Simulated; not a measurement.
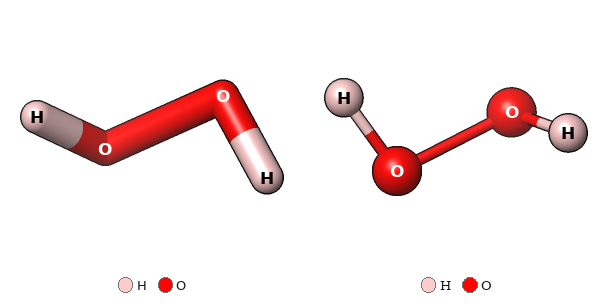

Two views of one molecule.

Describe the molecule.

The molecule is H2O2. The point group is C2. Coordination: 2 O bent.

More results for the same structure follow; atom numbers are the same in all pictures, views and colours differ. The computed structure is the end point of a PBE0-D4/def2-TZVP optimisation.

Electronic properties

Properties computed with RKS PBE0-D4/def2-TZVPP.

What does the calculation give?

- HOMO energy (Kohn–Sham orbital): −8.13 eV
- LUMO energy (Kohn–Sham orbital): 0.72 eV
- HOMO–LUMO gap: 8.85 eV

Vibrations

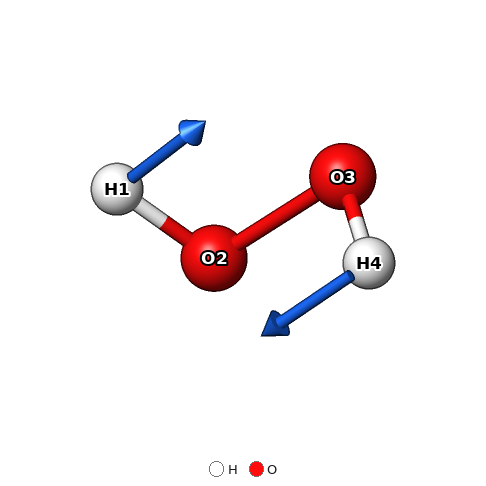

The arrows show one normal mode. Harmonic vibrations computed with RKS PBE0-D4/def2-TZVP at a stationary point of the same level.

**Describe the motion.**

Mostly H–O–O bending.

**At what wavenumber does it lie?**

1464 cm⁻¹; it is mode 4 of 6 counted from the lowest.

Dipole moment

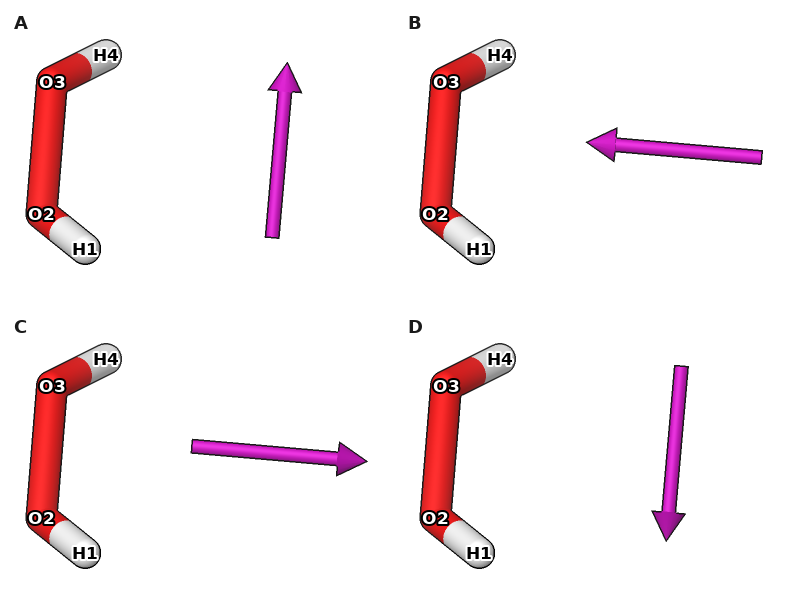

The same molecule four times, each with an arrow. Level of theory: RKS PBE0-D4/def2-TZVP.

**Which arrow points along the dipole moment, from the negative to the positive end?**

C. The dipole moment is 1.86 D; it points from the side of O2, O3 to the side of H1, H4 (the outermost atoms at the two ends).

Wall-clock times with 4 atoms in the input: PBE0-D4/def2-TZVPP, 0.72 s; PBE0-D4/def2-TZVP relaxation, 8 s; PBE0-D4/def2-TZVP vibrational analysis, 13 s. They ran on 4 threads of Intel Xeon at 2.5 GHz. Launch command: `dft run in.yaml --threads 4 --pin off --events-out ev --progress --plain --max-ram 9574MiB`. The times give a sense of scale, and aren't a controlled comparison. The hosts were shared with other jobs. The program was a development build.
